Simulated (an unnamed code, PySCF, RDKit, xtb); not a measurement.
**SiHO2F: from the formula to a structure**

Given the formula SiHO2F and nothing else, which arrangement of the atoms is the most stable in the gas at 298.15 K, and what are its properties?

The funnel: GFN2-xTB relaxations, single points with a density functional, relaxations at B3LYP/6-31G*, harmonic vibrations, and a last energy at a higher level. All values are calculated.

4 further runs of the same task are left out: 4 set aside as unsound or not needed.

## (1) Drawing up candidates

All bonding patterns within simple valence rules are listed by program: one Lewis structure each, at most two rings and one unusual centre or charged pair. O–O, O–halogen and N–halogen bonds and N–N–N chains are not drawn. That gives 1 candidate.

| label | SMILES | spin |
| --- | --- | --- |
| c027 | O=[Si](O)F | singlet |

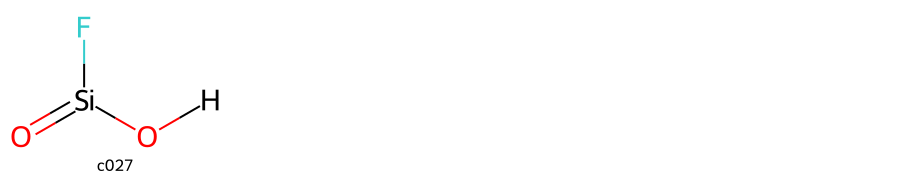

Structural formulas of the candidates.

Candidates are built by distance geometry, with a force field where one applies, in up to four conformers (letters a to d). 14 starts with atoms placed at random are added, to find patterns that the rules miss.

## (2) Cheap relaxation of all starts

All 15 starts are relaxed the same way. One of them, c910 (atoms placed at random), in full:

The input, start.xyz:

```xyz
5
c910
F     -0.821970     1.379170     0.134710
O     -0.136200    -0.081520    -1.772920
O      0.535950     0.314790     0.121910
Si    -1.749440    -0.463370     0.069400
H     -0.498940    -0.792740    -1.014680
```

Command:

```sh
$ xtb start.xyz --gfn 2 --opt
```

Output (excerpt; [...] marks lines left out):

```text
* xtb version 6.7.1
[...]
          :  # basis functions                  23          :
[...]
          :  # electrons                        24          :
[...]
          :  Hamiltonian                  GFN2-xTB          :
[...]
          :  net charge                          0          :
          :  unpaired electrons                  0          :
[...]
   *** convergence criteria satisfied after 42 iterations ***
[...]
   *** GEOMETRY OPTIMIZATION CONVERGED AFTER 26 ITERATIONS ***
[...]
   *** convergence criteria satisfied after 3 iterations ***
[...]
         ::                     SUMMARY                     ::
         :::::::::::::::::::::::::::::::::::::::::::::::::::::
         :: total energy             -15.256260991530 Eh    ::
         :: gradient norm              0.000802780843 Eh/a0 ::
         :: HOMO-LUMO gap              6.863078614551 eV    ::
         ::.................................................::
         :: SCC energy               -15.345077373124 Eh    ::
         :: -> isotropic ES            0.059617097446 Eh    ::
         :: -> anisotropic ES          0.010591020804 Eh    ::
         :: -> anisotropic XC         -0.014382134630 Eh    ::
         :: -> dispersion             -0.002065904862 Eh    ::
         :: repulsion energy           0.088816381594 Eh    ::
         :: add. restraining           0.000000000000 Eh    ::
         :: total charge              -0.000000000000 e     ::
         :::::::::::::::::::::::::::::::::::::::::::::::::::::
[...]
        12        2.0000           -0.4655680             -12.6688 (HOMO)
        13                         -0.2133545              -5.8057 (LUMO)
[...]
     #   Z          covCN         q      C6AA      α(0)
     1   9 F        0.705    -0.203    11.282     3.966
     2   8 O        1.576    -0.380    20.522     6.113
     3   8 O        0.771    -0.343    20.607     6.084
     4  14 Si       2.250     0.605   173.432    28.294
     5   1 H        0.810     0.322     0.657     1.273
[...]
     #   Z sym  total        # sym  WBO       # sym  WBO       # sym  WBO
 ---------------------------------------------------------------------------
     1   9 F    1.276 --     4 Si   1.146
     2   8 O    2.307 --     4 Si   1.290     5 H    0.880
     3   8 O    2.303 --     4 Si   2.140
     4  14 Si   4.585 --     3 O    2.140     2 O    1.290     1 F    1.146
     5   1 H    0.896 --     2 O    0.880
 ---------------------------------------------------------------------------
[...]
molecular dipole:
                 x           y           z       tot (Debye)
 q only:        0.036      -0.621      -0.762
   full:       -0.261      -0.623      -1.213       3.530
molecular quadrupole (traceless):
[...]
          | TOTAL ENERGY              -15.256260991530 Eh   |
          | GRADIENT NORM               0.000802780843 Eh/α |
          | HOMO-LUMO GAP               6.863078614551 eV   |
           -------------------------------------------------
[...]
```

## (3) Distinct minima at GFN2-xTB

13 of the 15 relaxations converged; 3 ended on a minimum already found. 10 distinct structures remain:

| label | start | SMILES after | spin | energy (kcal/mol) | note |
| --- | --- | --- | --- | --- | --- |
| c237 | random | O=[Si](O)F | singlet | 0.0 |  |
| c910 | random and drawn | O=[Si](O)F | singlet | 1.0 |  |
| c032 | random | F.O=[Si]=O | singlet | 34.4 | fell apart |
| c140 | random | [F].[O][Si][OH] ‡ | singlet | 109.4 | fell apart |
| c418 | random | [OH][O][Si][F] ‡ | singlet | 111.6 |  |
| c470 | random | [OH][O][Si][F] ‡ | singlet | 111.9 |  |
| c445 | random | [O-]/[O+]=[SiH]\F | singlet | 133.5 |  |
| c523 | random | [OH][F].[O][Si] ‡ | singlet | 148.5 | fell apart |
| c092 | random | [OH][F].[O][Si] ‡ | singlet | 148.5 | fell apart |
| c356 | random | [O][OH][Si][F] ‡ | singlet | 164.8 |  |

‡ marks the bonded skeleton alone, with all bonds drawn single: no Lewis structure was assigned that passes a check against the bond lengths.

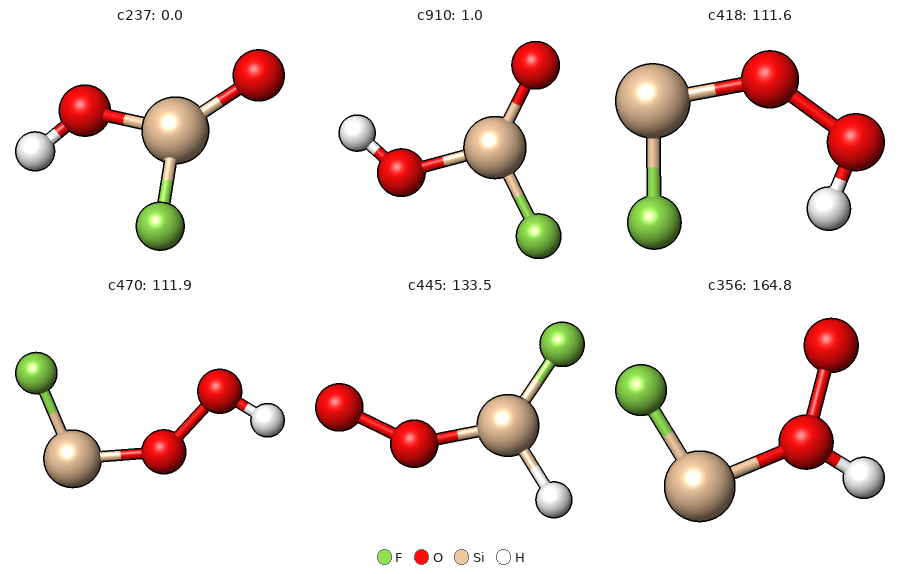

The 6 lowest minima that did not fall apart, with their GFN2-xTB energies in kcal/mol.

## (4) Screening with a density functional

A choice of the minima (the low ones first, few conformers of a pattern, up to a cap) and the lowest that fell apart get a single point at r2SCAN-D4/def2-SVP on the tight-binding geometry, and one at HF/STO-3G for comparison. The lowest singlets are also tried as triplets at the same geometry (label ending in t). The first, c237:

The input, input.yaml:

```yaml
basis:
  gaussian:
    orbitals: def2-SVP
crystal:
  periodic: [false, false, false]
  atoms:
    - {symbol: F, position_ang: [1.780019, 0.080235, -0.420287]}
    - {symbol: O, position_ang: [-0.603571, -0.731964, -0.626864]}
    - {symbol: O, position_ang: [-0.002783, 1.121246, 1.384628]}
    - {symbol: Si, position_ang: [0.327579, 0.236011, 0.226161]}
    - {symbol: H, position_ang: [-0.278114, -1.258668, -1.357818]}
hamiltonian:
  xc: {name: r2SCAN}
  dispersion: d4
scf:
  lower_state_search: off
```

Command:

```sh
$ dft run input.yaml --threads 1 --pin off --max-ram 2610MiB --events-out events.jsonl --progress --plain --runs-dir runs
```

Output (excerpt; [...] marks lines left out):

```text
Warning: RAYON_NUM_THREADS=1 ignored (pool sized by the plan → 1); use --threads N
Functional definition: r2SCAN
  name "r2SCAN"
[...]
688 factors; their error is unknown
[...]
mean field -14695.56131104 eV, -540.0519171716 hartree, gradient 4.2e-6 eV, S^2 0.000000; 0 other end points of the search recorded, 0 dependent functions left out
reference -14695.56131779 eV, -540.0519174195 hartree; 20, 20 occupied and 45, 45 virtual orbitals, 688 factors
Total energy: -14695.58008679 eV, -540.0526071675 hartree
Checks for a lower state left out: stability, starts, cluster_reference, orbital_swaps, neighbouring_geometries, increment
```

Run time: 3.6 s. Hardware: 1 thread of Intel Xeon at 2.50GHz (Skylake/Cascade Lake), shared host.

Relative energies in kcal/mol, each column from its lowest structure that stays in one piece:

| label | SMILES | spin | GFN2-xTB | HF/STO-3G | r2SCAN-D4/def2-SVP |
| --- | --- | --- | --- | --- | --- |
| c910 | O=[Si](O)F | singlet | 1.0 | 0.0 | 0.0 |
| c237 | O=[Si](O)F | singlet | 0.0 | 0.8 | 1.7 |
| c032 | F.O=[Si]=O | singlet | 34.4 | 84.2 | 69.1 |
| c418 | [OH][O][Si][F] ‡ | singlet | 111.6 | 2.6 | 92.0 |
| c470 | [OH][O][Si][F] ‡ | singlet | 111.9 | 6.1 | 92.9 |
| c910t | O=[Si](O)F | triplet | – | – | 123.4 |
| c418t | [OH][O][Si][F] ‡ | triplet | – | – | 172.0 |

‡ marks the bonded skeleton alone, with all bonds drawn single: no Lewis structure was assigned that passes a check against the bond lengths.

## (5) Relaxing the best candidates

3 candidates are relaxed at B3LYP/6-31G* (chosen among the lowest in one piece). The first, c910:

The input, input.yaml:

```yaml
basis:
  gaussian:
    orbitals: 6-31G_st_-spherical.json
crystal:
  periodic: [false, false, false]
  atoms:
    - symbol: F
      position_ang: [-1.479171, 1.525453, -0.007177]
    - symbol: O
      position_ang: [-0.852274, -0.323073, -1.488391]
    - symbol: O
      position_ang: [0.549374, -0.064868, 0.960733]
    - symbol: Si
      position_ang: [-0.465685, 0.311862, -0.074466]
    - symbol: H
      position_ang: [-0.422844, -1.093043, -1.852280]
hamiltonian:
  xc: {name: B3LYP}
scf:
  lower_state_search: off
relax:
  f_tol: 0.003
```

The basis set 6-31G* is read from a file made from the Basis Set Exchange's data (not shown).

Command:

```sh
$ dft run input.yaml --threads 1 --pin off --max-ram 2610MiB --events-out events.jsonl --progress --plain --runs-dir runs
```

Output (excerpt; [...] marks lines left out):

```text
Warning: RAYON_NUM_THREADS=1 ignored (pool sized by the plan → 1); use --threads N
[...]
Functional definition: B3LYP
  name "B3LYP"
[...]
612 factors; integrals over basis functions are off by at most 3.2e-4 eV
[...]
mean field -14706.89425958 eV, -540.4683953485 hartree, gradient 3.8e-6 eV, S^2 0.000000; 0 other end points of the search recorded, 0 dependent functions left out
[...]
reference -14706.89445496 eV, -540.4684025287 hartree; 20, 20 occupied and 42, 42 virtual orbitals, 612 factors
relax step   1: F+E_penalty+E_count = -14706.89425958 eV  Δ(F+E_penalty+E_count) = +0.000e0 eV  max|allowed force component| = 9.414e-1 eV/Å  Δτ_max = 0.0000 Å  (14 SCF iters, accepted)
[...]
relax step   7: F+E_penalty+E_count = -14706.96081216 eV  Δ(F+E_penalty+E_count) = -3.663e-5 eV  max|allowed force component| = 3.630e-2 eV/Å  Δτ_max = 0.0045 Å  (14 SCF iters, accepted)
[...]
relax step   8: F+E_penalty+E_count = -14706.96087893 eV  Δ(F+E_penalty+E_count) = -6.677e-5 eV  max|allowed force component| = 1.864e-3 eV/Å  Δτ_max = 0.0030 Å  (15 SCF iters, accepted)
Total energy: -14706.96107480 eV, -540.4708507626 hartree
Atom 0 at    -1.485371     1.566677     0.037459 Å, force     0.000479    -0.000695    -0.000701 eV/Å
Atom 1 at    -0.882150    -0.326587    -1.538940 Å, force    -0.001682     0.001864     0.000682 eV/Å
Atom 2 at     0.551956    -0.107369     0.908887 Å, force     0.000636    -0.000111     0.000719 eV/Å
Atom 3 at    -0.498982     0.331535    -0.098059 Å, force    -0.000608    -0.000169    -0.000543 eV/Å
Atom 4 at    -0.356053    -1.107926    -1.770928 Å, force     0.001175    -0.000888    -0.000157 eV/Å
Dipole moment:    -0.146282    -0.222384    -0.511895 e Å
Checks for a lower state left out: stability, starts, cluster_reference, orbital_swaps, neighbouring_geometries, increment
```

Run time: 36 s. Hardware: 1 thread of Intel Xeon at 2.50GHz (Skylake/Cascade Lake), shared host.

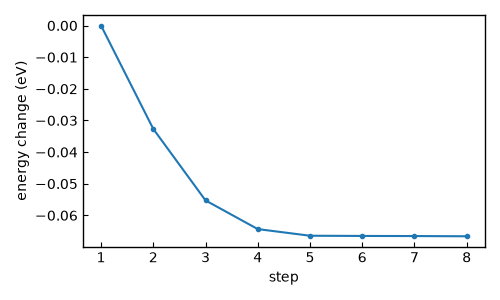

Energy along the run, all evaluated steps.

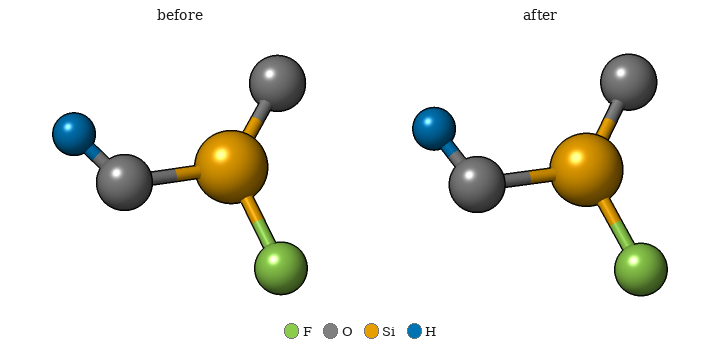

Before and after, at one scale.

After the run. Bond lengths: F1–Si4 1.586 Å, O2–Si4 1.630 Å, O3–Si4 1.520 Å, O2–H5 0.970 Å. Angles: F1–Si4–O2 104.1°, F1–Si4–O3 126.7°, O2–Si4–O3 129.2°, Si4–O2–H5 114.2°.

## (6) After refinement

| label | spin | r2SCAN-D4/def2-SVP (kcal/mol) | B3LYP/6-31G*, relaxed (kcal/mol) | time |
| --- | --- | --- | --- | --- |
| c910 | singlet | 0.0 | 0.0 | 36 s |
| c237 | singlet | 1.7 | 1.8 | 29 s |
| c418 | singlet | 92.0 | 84.8 | 30 s |

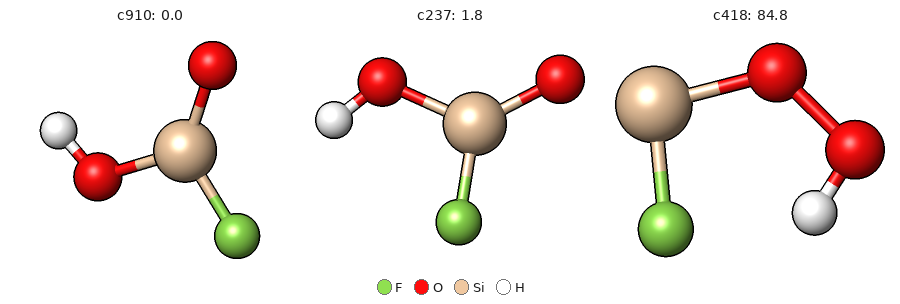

The relaxed structures, with energies at B3LYP/6-31G* in kcal/mol.

## (7) Harmonic analysis of the finalists

The lowest few in one piece go on as finalists. Harmonic vibrations at B3LYP/6-31G* test each finalist and give the zero-point energy and the thermal terms. The first, c910:

The input, input.yaml:

```yaml
crystal:
  periodic: [false, false, false]
  atoms:
    - symbol: F
      position_ang: [-1.485371, 1.566677, 0.037459]
    - symbol: O
      position_ang: [-0.882150, -0.326587, -1.538940]
    - symbol: O
      position_ang: [0.551956, -0.107369, 0.908887]
    - symbol: Si
      position_ang: [-0.498982, 0.331535, -0.098059]
    - symbol: H
      position_ang: [-0.356053, -1.107926, -1.770928]
basis:
  gaussian: {orbitals: 6-31G_st_-spherical.json}
hamiltonian: {xc: {name: B3LYP}}
scf: {lower_state_search: "off"}
phonons: {}
```

The basis set 6-31G* is read from a file made from the Basis Set Exchange's data (not shown).

Command:

```sh
$ dft run input.yaml --threads 1 --pin off --max-ram 2610MiB --events-out events.jsonl --progress --plain --runs-dir runs
```

Output (excerpt; [...] marks lines left out):

```text
Warning: RAYON_NUM_THREADS=1 ignored (pool sized by the plan → 1); use --threads N
[... 2 set-up lines as earlier in the session ...]
[...]
612 factors; integrals over basis functions are off by at most 3.5e-4 eV
[...]
mean field -14706.96087975 eV, -540.4708435946 hartree, gradient 4.6e-6 eV, S^2 0.000000; 0 other end points of the search recorded, 0 dependent functions left out
[...]
reference -14706.96107578 eV, -540.4708507987 hartree; 20, 20 occupied and 42, 42 virtual orbitals, 612 factors
[...]
612 factors; integrals over basis functions are off by at most 3.5e-4 eV
mean field -14706.96083114 eV, -540.4708418082 hartree, gradient 8.6e-7 eV, S^2 0.000000; 0 other end points of the search recorded, 0 dependent functions left out
[...]
reference -14706.96102719 eV, -540.4708490131 hartree; 20, 20 occupied and 42, 42 virtual orbitals, 612 factors
[...]
612 factors; integrals over basis functions are off by at most 3.5e-4 eV
[...]
mean field -14706.96086259 eV, -540.4708429639 hartree, gradient 1.5e-6 eV, S^2 0.000000; 0 other end points of the search recorded, 0 dependent functions left out
[...]
reference -14706.96105864 eV, -540.4708501688 hartree; 20, 20 occupied and 42, 42 virtual orbitals, 612 factors
Total energy: -14706.96107578 eV, -540.4708507987 hartree
Atom 0 at    -1.485371     1.566677     0.037459 Å, force     0.000479    -0.000689    -0.000693 eV/Å
Atom 1 at    -0.882150    -0.326587    -1.538940 Å, force    -0.001680     0.001848     0.000665 eV/Å
Atom 2 at     0.551956    -0.107369     0.908887 Å, force     0.000603    -0.000095     0.000690 eV/Å
Atom 3 at    -0.498982     0.331535    -0.098059 Å, force    -0.000575    -0.000177    -0.000504 eV/Å
Atom 4 at    -0.356053    -1.107926    -1.770928 Å, force     0.001173    -0.000887    -0.000158 eV/Å
Dipole moment:    -0.146282    -0.222385    -0.511896 e Å
Vibrations: 313.71 342.18 348.68 451.07 823.00 884.75 1021.79 1313.34 3779.66 cm⁻¹, zero-point energy 0.575174 eV
Checks for a lower state left out: stability, starts, cluster_reference, orbital_swaps, neighbouring_geometries, increment
```

It took 92 s on 1 thread of Intel Xeon at 2.50GHz (Skylake/Cascade Lake), shared host.

## (8) Thermal terms of the finalists

At 298.15 K and 1 atm, ideal gas, rigid rotor and harmonic oscillator:

| label | SMILES | spin | point group | lowest mode (cm⁻¹) | zero-point (kcal/mol) | G − E (kcal/mol) |
| --- | --- | --- | --- | --- | --- | --- |
| c910 | O=[Si](O)F | singlet | Cs | 314 | 13.3 | -3.9 |
| c237 | O=[Si](O)F | singlet | Cs | 316 | 13.1 | -4.0 |
| c418 | [OH][O][Si][F] ‡ | singlet | Cs | 185 | 12.6 | -4.8 |

‡ marks the bonded skeleton alone, with all bonds drawn single: no Lewis structure was assigned that passes a check against the bond lengths.

## (9) Energies at the top level

Single points at CCSD(T)/def2-TZVPP on the refined geometries decide the order.

c910, CCSD(T)/def2-TZVPP:

The input, input.yaml:

```yaml
crystal:
  periodic: [false, false, false]
  atoms:
    - {symbol: F, position_ang: [-1.485371, 1.566677, 0.037459]}
    - {symbol: O, position_ang: [-0.882150, -0.326587, -1.538940]}
    - {symbol: O, position_ang: [0.551956, -0.107369, 0.908887]}
    - {symbol: Si, position_ang: [-0.498982, 0.331535, -0.098059]}
    - {symbol: H, position_ang: [-0.356053, -1.107926, -1.770928]}
basis:
  gaussian: {orbitals: def2-TZVPP}
correlation: {method: ccsd_t, frozen_orbitals: {O: 1, Si: 5, F: 1, H: 0}}
```

Command:

```sh
$ dft run input.yaml --threads 1 --pin off --max-ram 2610MiB --events-out events.jsonl --progress --plain --runs-dir runs
```

Output (excerpt; [...] marks lines left out):

```text
Warning: RAYON_NUM_THREADS=1 ignored (pool sized by the plan → 1); use --threads N
Functional definition: HF
  name "HF"
[...]
939 factors; integrals over basis functions are off by at most 9.6e-4 eV
[...]
mean field -14664.99636991 eV, -538.9286763025 hartree, gradient 5.2e-6 eV, S^2 0.000000; 0 other end points of the search recorded, 0 dependent functions left out
8 core orbitals not correlated: weight in the atoms' cores, before any rotation towards them, 1.000 or more for the frozen orbitals, at most 0.000 for the correlated occupied ones
reference -14664.99636991 eV, -538.9286763025 hartree; 12, 12 occupied and 129, 129 virtual orbitals, 939 factors
second order -22.75980840 eV of doubles, -0.00000000 eV of singles
cycle   1  -22.04089739 eV  change    7.2e-1 eV  update   1.2e-1
[...]
cycle  10  -22.69165160 eV  change   -4.6e-6 eV  update   1.1e-5
perturbative correction -0.84140149 eV, -0.0309209343 hartree
Total energy: -14688.52942299 eV, -539.7935000521 hartree
```

It took 69 s on 1 thread of Intel Xeon at 2.50GHz (Skylake/Cascade Lake), shared host; peak memory 1 GiB.

## (10) c237 at CCSD(T)/def2-TZVPP

The input, input.yaml:

```yaml
crystal:
  periodic: [false, false, false]
  atoms:
    - {symbol: F, position_ang: [1.793938, 0.075594, -0.430607]}
    - {symbol: O, position_ang: [-0.650620, -0.742280, -0.624785]}
    - {symbol: O, position_ang: [-0.013033, 1.125771, 1.393084]}
    - {symbol: Si, position_ang: [0.343529, 0.233437, 0.218739]}
    - {symbol: H, position_ang: [-0.250684, -1.245661, -1.350611]}
basis:
  gaussian:
    orbitals: def2-TZVPP
correlation:
  method: ccsd_t
  frozen_orbitals: {O: 1, Si: 5, F: 1, H: 0}
```

Command:

```sh
$ dft run input.yaml --threads 1 --pin off --max-ram 2610MiB --events-out events.jsonl --progress --plain --runs-dir runs
```

Output (excerpt; [...] marks lines left out):

```text
Warning: RAYON_NUM_THREADS=1 ignored (pool sized by the plan → 1); use --threads N
[... 2 set-up lines as earlier in the session ...]
[...]
940 factors; integrals over basis functions are off by at most 8.8e-4 eV
[...]
mean field -14664.91015487 eV, -538.9255079584 hartree, gradient 5.2e-6 eV, S^2 0.000000; 0 other end points of the search recorded, 0 dependent functions left out
8 core orbitals not correlated: weight in the atoms' cores, before any rotation towards them, 1.000 or more for the frozen orbitals, at most 0.000 for the correlated occupied ones
reference -14664.91015487 eV, -538.9255079584 hartree; 12, 12 occupied and 129, 129 virtual orbitals, 940 factors
second order -22.76561631 eV of doubles, -0.00000000 eV of singles
cycle   1  -22.04599816 eV  change    7.2e-1 eV  update   1.2e-1
[...]
cycle  11  -22.69781643 eV  change    2.8e-5 eV  update   6.1e-6
perturbative correction -0.84157085 eV, -0.0309271582 hartree
Total energy: -14688.44954215 eV, -539.7905644852 hartree
```

Run time: 71 s. Hardware: 1 thread of Intel Xeon at 2.50GHz (Skylake/Cascade Lake), shared host; peak memory 1 GiB.

## (11) The ranking

Energies in kcal/mol from c910; G adds the thermal terms to the CCSD(T)/def2-TZVPP energy. The columns left of the relaxed level are at the tight-binding geometries.

| label | SMILES | spin | GFN2-xTB | HF/STO-3G | r2SCAN-D4/def2-SVP | B3LYP/6-31G* | HF/def2-TZVPP | MP2/def2-TZVPP | CCSD(T)/def2-TZVPP | G | share at equilibrium | T1 |
| --- | --- | --- | --- | --- | --- | --- | --- | --- | --- | --- | --- | --- |
| c910 | O=[Si](O)F | singlet | 0.0 | 0.0 | 0.0 | 0.0 | 0.0 | 0.0 | 0.0 | 0.0 | 94.4 % | 0.016 |
| c237 | O=[Si](O)F | singlet | -1.0 | 0.8 | 1.7 | 1.8 | 2.0 | 1.9 | 1.8 | 1.7 | 5.6 % | 0.016 |
| c418 | [OH][O][Si][F] ‡ | singlet | 110.6 | 2.6 | 92.0 | 84.8 | 105.9 | 109.3 | 99.4 | 98.5 | < 0.1 % | 0.018 |

‡ marks the bonded skeleton alone, with all bonds drawn single: no Lewis structure was assigned that passes a check against the bond lengths.

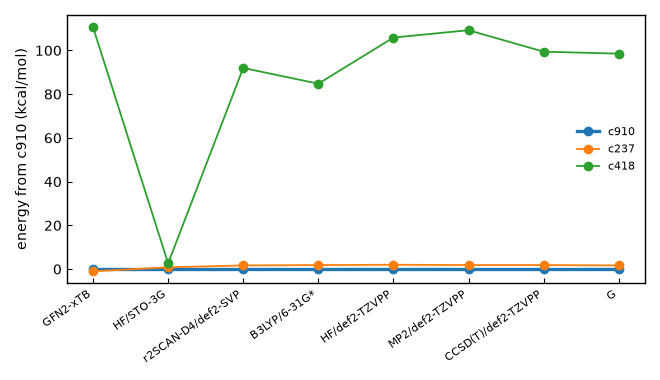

The finalists at each level, measured from c910.

Lowest found: c910, `O=[Si](O)F`, a singlet of point group Cs. Bond lengths: F1–Si4 1.586 Å, O2–Si4 1.630 Å, O3–Si4 1.520 Å, O2–H5 0.970 Å. Angles: F1–Si4–O2 104.1°, F1–Si4–O3 126.7°, O2–Si4–O3 129.2°, Si4–O2–H5 114.2°.

```xyz
5

F    -1.4854    1.5667    0.0375
O    -0.8821   -0.3266   -1.5389
O     0.5520   -0.1074    0.9089
Si   -0.4990    0.3315   -0.0981
H    -0.3561   -1.1079   -1.7709
```

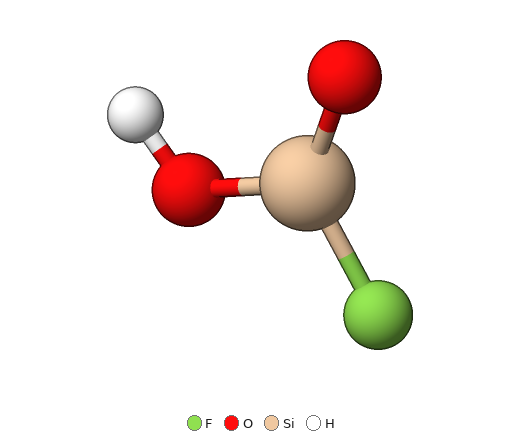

The lowest structure found, seen from a chosen angle (fluorine green, oxygen red, silicon light orange, hydrogen white).

(Continued in part 2 of 2.)
